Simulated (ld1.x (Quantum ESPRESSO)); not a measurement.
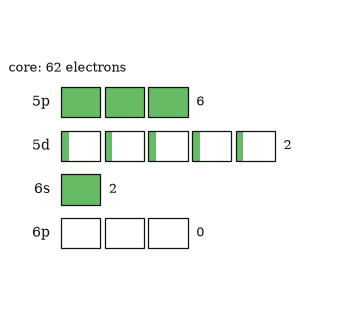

The valence shells of the reference configuration: a box for each of the 2l + 1 orbitals, shaded by the share of the shell that is filled, with the electron count at the right.

**Hf: pseudopotential generation**

System: hafnium (Hf, Z = 72), core [Kr] 4d10 4f14 5s2, reference valence 5p6 5d2 6s2 6p0, valence charge 10.
Method: PAW potential, LDA (PZ), scalar-relativistic, made with ld1.x (Quantum ESPRESSO) 7.5.

Input:
```
 &input
   title='Hf', zed=72., rel=1, dft='PZ', iswitch=3,
   config='[Xe] 4f14 5d2 6s2 6p0',
   nld=3, rlderiv=2.50, eminld=-5.0, emaxld=5.0, deld=0.02
 /
 &inputp
   pseudotype=3, lpaw=.true., tm=.true., lloc=-1, rcloc=1.95,
   nlcc=.true., rcore=0.95,
   which_augfun='PSQ', rmatch_augfun_nc=.true.,
   file_pseudopw='Hf.UPF', file_wfcaegen='ae.wfc', file_wfcncgen='nc.wfc', file_beta='beta', file_chi='chi', file_wfcusgen='us.wfc'
 /
6
6S  1  0   2.00   0.00  1.95  2.30  0.0
6S  1  0   0.00   0.05  1.95  2.30  0.0
5P  2  1   6.00   0.00  1.75  2.00  0.0
6P  3  1   0.00   0.00  1.75  2.00  0.0
5D  3  2   2.00   0.00  1.80  2.05  0.0
5D  3  2   0.00   1.70  1.80  2.05  0.0
 &test
   configts(1)='5p6 5d2 6s2 6p0'
 /
```

Run as:
```bash
ld1.x < Hf.in > Hf.out
```

Output:
```
     Program LD1 v.7.5
     --------------------------- All-electron run ----------------------------

     Hf
     scalar relativistic calculation

     atomic number is 72.00
     dft =PZ   lsd =0 sic =0 latt =0  beta=0.20 tr2=1.0E-14
     Exchange-correlation= PZ
                           (   1   1   0   0   0   0   0)
     mesh =1271 r(mesh) =  99.31870 a.u. xmin = -7.00 dx = 0.01250
     1 Ry =  13.60569312 eV, c = 137.03599908

     n l     nl                  e(Ry)          e(Ha)          e(eV)
     1 0     1S 1( 2.00)     -4794.4780     -2397.2390    -65232.1967
     2 0     2S 1( 2.00)      -820.0308      -410.0154    -11157.0871
     2 1     2P 1( 6.00)      -720.3082      -360.1541     -9800.2927
     3 0     3S 1( 2.00)      -186.8054       -93.4027     -2541.6176
     3 1     3P 1( 6.00)      -157.0189       -78.5095     -2136.3510
     4 0     4S 1( 2.00)       -37.5853       -18.7926      -511.3736
     4 1     4P 1( 6.00)       -27.8086       -13.9043      -378.3558
     3 2     3D 1(10.00)      -121.7044       -60.8522     -1655.8734
     5 0     5S 1( 2.00)        -4.9368        -2.4684       -67.1680
     5 1     5P 1( 6.00)        -2.6246        -1.3123       -35.7094
     4 2     4D 1(10.00)       -15.1749        -7.5875      -206.4657
     4 3     4F 1(14.00)        -1.2519        -0.6259       -17.0323
     5 2     5D 1( 2.00)        -0.2111        -0.1056        -2.8727
     6 0     6S 1( 2.00)        -0.3872        -0.1936        -5.2686
     6 1     6P 1( 0.00)        -0.1080        -0.0540        -1.4690

     final scf error:  4.8E-16 reached in  24 iterations

     Etot =  -30138.409397 Ry,  -15069.204699 Ha, -410053.949474 eV

     Ekin =   33018.532914 Ry,   16509.266457 Ha,  449240.026205 eV
     Encl =  -74371.902231 Ry,  -37185.951116 Ha,-1011881.278731 eV
     Eh   =   11812.103472 Ry,    5906.051736 Ha,  160711.854978 eV
     Exc  =    -597.143553 Ry,    -298.571776 Ha,   -8124.551926 eV

     normalization and overlap integrals

     s(1S/1S) =  1.000000  <r> =   0.0190  <r2> =    0.0005  r(max) =   0.0120
     s(2S/2S) =  1.000000  <r> =   0.0804  <r2> =    0.0076  r(max) =   0.0679
     s(2P/2P) =  1.000000  <r> =   0.0717  <r2> =    0.0063  r(max) =   0.0556
     s(3S/3S) =  1.000000  <r> =   0.2088  <r2> =    0.0499  r(max) =   0.1917
     s(3P/3P) =  1.000000  <r> =   0.2087  <r2> =    0.0505  r(max) =   0.1893
     s(4S/4S) =  1.000000  <r> =   0.4685  <r2> =    0.2479  r(max) =   0.4375
     s(4P/4P) =  1.000000  <r> =   0.4979  <r2> =    0.2822  r(max) =   0.4599
     s(3D/3D) =  1.000000  <r> =   0.1890  <r2> =    0.0419  r(max) =   0.1550
     s(5S/5S) =  1.000000  <r> =   1.1343  <r2> =    1.4489  r(max) =   1.0109
     s(5P/5P) =  1.000000  <r> =   1.3431  <r2> =    2.0542  r(max) =   1.1599
     s(4D/4D) =  1.000000  <r> =   0.5354  <r2> =    0.3327  r(max) =   0.4716
     s(4F/4F) =  1.000000  <r> =   0.6772  <r2> =    0.5954  r(max) =   0.4542
     s(5D/5D) =  1.000000  <r> =   2.4926  <r2> =    7.7805  r(max) =   1.7089
     s(6S/6S) =  1.000000  <r> =   3.4238  <r2> =   13.3774  r(max) =   2.8888
     s(6P/6P) =  1.000000  <r> =   5.0253  <r2> =   29.3667  r(max) =   4.0484

     ------------------------ End of All-electron run ------------------------

     --------------------- Generating PAW atomic setup --------------------

      Generating local potential from pseudized AE potential:
      Matching radius rcloc =   1.9500

      Local pseudo, rcloc= 1.961 Estimated cut-off energy=     6.49 Ry

      Computing core charge for nlcc:

       r > 0.96 : true rho core
       r < 0.96 : rho core = a sin(br)/r    a=  24.85  b=   2.68

      Integrated core pseudo-charge :  13.62
      Wfc-us  6S rcutus= 2.278  Estimated cut-off energy=    22.88 Ry
      Wfc-us  6S rcutus= 2.278  Estimated cut-off energy=    23.31 Ry
      Wfc-us  5P rcutus= 2.010  Estimated cut-off energy=    20.90 Ry
      Wfc-us  6P rcutus= 2.010  Estimated cut-off energy=    37.97 Ry
      Wfc-us  5D rcutus= 2.061  Estimated cut-off energy=    26.52 Ry
      Wfc-us  5D rcutus= 2.061  Estimated cut-off energy=    36.46 Ry

     Required augmentation: PSQ   radius:    2.300000

     Q pseudized with Bessel functions
     Expected ecutrho=     125.9034 due to l1=  2   l2=  2

     Estimated PAW energy = -645.930496 Ryd

     The PAW screened D coefficients
     2.72813     3.03495     0.00000     0.00000     0.00000     0.00000
     3.03495     3.38377     0.00000     0.00000     0.00000     0.00000
     0.00000     0.00000    -0.15021     0.28911     0.00000     0.00000
     0.00000     0.00000     0.28911     0.05126     0.00000     0.00000
     0.00000     0.00000     0.00000     0.00000    -0.06184    -0.04597
     0.00000     0.00000     0.00000     0.00000    -0.04597    -0.02715

     The PAW descreened D coefficients (US)
    -2.12915    -2.46616     0.00000     0.00000     0.00000     0.00000
    -2.46616    -2.99720     0.00000     0.00000     0.00000     0.00000
     0.00000     0.00000     0.31314    -0.38676     0.00000     0.00000
     0.00000     0.00000    -0.38676    -0.45806     0.00000     0.00000
     0.00000     0.00000     0.00000     0.00000     0.17309     0.17924
     0.00000     0.00000     0.00000     0.00000     0.17924     0.18666

     ------------------- End of pseudopotential generation -------------------

     --------------------------- All-electron run ----------------------------

     Hf
     scalar relativistic calculation

     atomic number is 72.00
     dft = SLA  PZ   NOGX NOGC   lsd =0 sic =0 latt =0  beta=0.20 tr2=1.0E-14
     Exchange-correlation=  SLA  PZ   NOGX NOGC
                           (   1   1   0   0   0   0   0)
     mesh =1271 r(mesh) =  99.31870 a.u. xmin = -7.00 dx = 0.01250
     1 Ry =  13.60569312 eV, c = 137.03599908

     n l     nl                  e(Ry)          e(Ha)          e(eV)
     1 0     1S 1( 2.00)     -4794.4780     -2397.2390    -65232.1967
     2 0     2S 1( 2.00)      -820.0308      -410.0154    -11157.0871
     2 1     2P 1( 6.00)      -720.3082      -360.1541     -9800.2927
     3 0     3S 1( 2.00)      -186.8054       -93.4027     -2541.6176
     3 1     3P 1( 6.00)      -157.0189       -78.5095     -2136.3510
     4 0     4S 1( 2.00)       -37.5853       -18.7926      -511.3736
     4 1     4P 1( 6.00)       -27.8086       -13.9043      -378.3558
     3 2     3D 1(10.00)      -121.7044       -60.8522     -1655.8734
     5 0     5S 1( 2.00)        -4.9368        -2.4684       -67.1680
     5 1     5P 1( 6.00)        -2.6246        -1.3123       -35.7094
     4 2     4D 1(10.00)       -15.1749        -7.5875      -206.4657
     4 3     4F 1(14.00)        -1.2519        -0.6259       -17.0323
     5 2     5D 1( 2.00)        -0.2111        -0.1056        -2.8727
     6 0     6S 1( 2.00)        -0.3872        -0.1936        -5.2686
     6 1     6P 1( 0.00)        -0.1080        -0.0540        -1.4690

     final scf error:  4.8E-16 reached in  24 iterations

     Etot =  -30138.409397 Ry,  -15069.204699 Ha, -410053.949474 eV

     Ekin =   33018.532914 Ry,   16509.266457 Ha,  449240.026205 eV
     Encl =  -74371.902231 Ry,  -37185.951116 Ha,-1011881.278731 eV
     Eh   =   11812.103472 Ry,    5906.051736 Ha,  160711.854978 eV
     Exc  =    -597.143553 Ry,    -298.571776 Ha,   -8124.551926 eV

     normalization and overlap integrals

     s(1S/1S) =  1.000000  <r> =   0.0190  <r2> =    0.0005  r(max) =   0.0120
     s(2S/2S) =  1.000000  <r> =   0.0804  <r2> =    0.0076  r(max) =   0.0679
     s(2P/2P) =  1.000000  <r> =   0.0717  <r2> =    0.0063  r(max) =   0.0556
     s(3S/3S) =  1.000000  <r> =   0.2088  <r2> =    0.0499  r(max) =   0.1917
     s(3P/3P) =  1.000000  <r> =   0.2087  <r2> =    0.0505  r(max) =   0.1893
     s(4S/4S) =  1.000000  <r> =   0.4685  <r2> =    0.2479  r(max) =   0.4375
     s(4P/4P) =  1.000000  <r> =   0.4979  <r2> =    0.2822  r(max) =   0.4599
     s(3D/3D) =  1.000000  <r> =   0.1890  <r2> =    0.0419  r(max) =   0.1550
     s(5S/5S) =  1.000000  <r> =   1.1343  <r2> =    1.4489  r(max) =   1.0109
     s(5P/5P) =  1.000000  <r> =   1.3431  <r2> =    2.0542  r(max) =   1.1599
     s(4D/4D) =  1.000000  <r> =   0.5354  <r2> =    0.3327  r(max) =   0.4716
     s(4F/4F) =  1.000000  <r> =   0.6772  <r2> =    0.5954  r(max) =   0.4542
     s(5D/5D) =  1.000000  <r> =   2.4926  <r2> =    7.7805  r(max) =   1.7089
     s(6S/6S) =  1.000000  <r> =   3.4238  <r2> =   13.3774  r(max) =   2.8888
     s(6P/6P) =  1.000000  <r> =   5.0253  <r2> =   29.3667  r(max) =   4.0484

     ------------------------ End of All-electron run ------------------------

     Computing logarithmic derivative in   2.50203

       Warning: n=1, l=0 expected 0 nodes, found 1
       Setting wfc to zero for this iteration
       (This warning will only be printed once per wavefunction)

       Zero norm: self consistency problem; state:  3 (l=  0, j=0.0)
       Zero norm: self consistency problem; state:  3 (l=  0, j=0.0)
       Zero norm: self consistency problem; state:  3 (l=  0, j=0.0)

       Warning: n=2, l=1 expected 0 nodes, found 1
       Setting wfc to zero for this iteration
       (This warning will only be printed once per wavefunction)

       Zero norm: self consistency problem; state:  3 (l=  0, j=0.0)
       Zero norm: self consistency problem; state:  3 (l=  0, j=0.0)

 %%%%%%%%%%%%%%%%%%%%%%%%%%%%%%%%%%%%%%%%%%%%%%%%%%%%%%%%%%%%%%%%%%%%%%%%%%%%%%
     Error in routine new_paw_hamiltonian (1):
     negative rho
 %%%%%%%%%%%%%%%%%%%%%%%%%%%%%%%%%%%%%%%%%%%%%%%%%%%%%%%%%%%%%%%%%%%%%%%%%%%%%%

     stopping ...
```

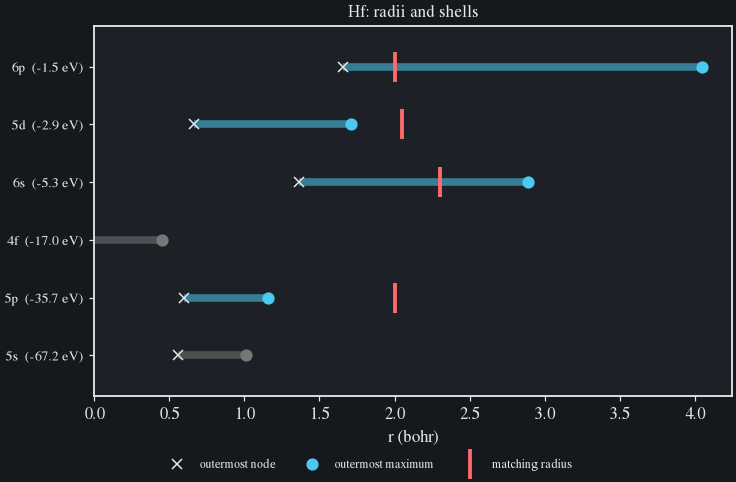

Outer shells of the all-electron reference atom: each bar runs from the outermost node (or the nucleus) to the outermost maximum of u(r); the tick is the radius chosen for the pseudo-wave. Shells without a tick have no pseudo-wave of their own. Levels, nodes and maxima are from ld1.x, scalar-relativistic.

- Radii against the shells: 5p: 2.00 bohr, outside the maximum; 6s: 2.30 bohr, between node and maximum; 5d: 2.05 bohr, outside the maximum; 6p: 2.00 bohr, between node and maximum.

Outcome:

| quantity | value |
| --- | --- |
| outcome | ended with an error |
| hardware | 1 CPU thread, shared host |
| wall time | 0.61 s |

Diagnosis:

The generator stopped with the message “new_paw_hamiltonian: negative rho”. In words: the spherical valence density built from the smooth waves and the augmentation charge turned negative at some radius.
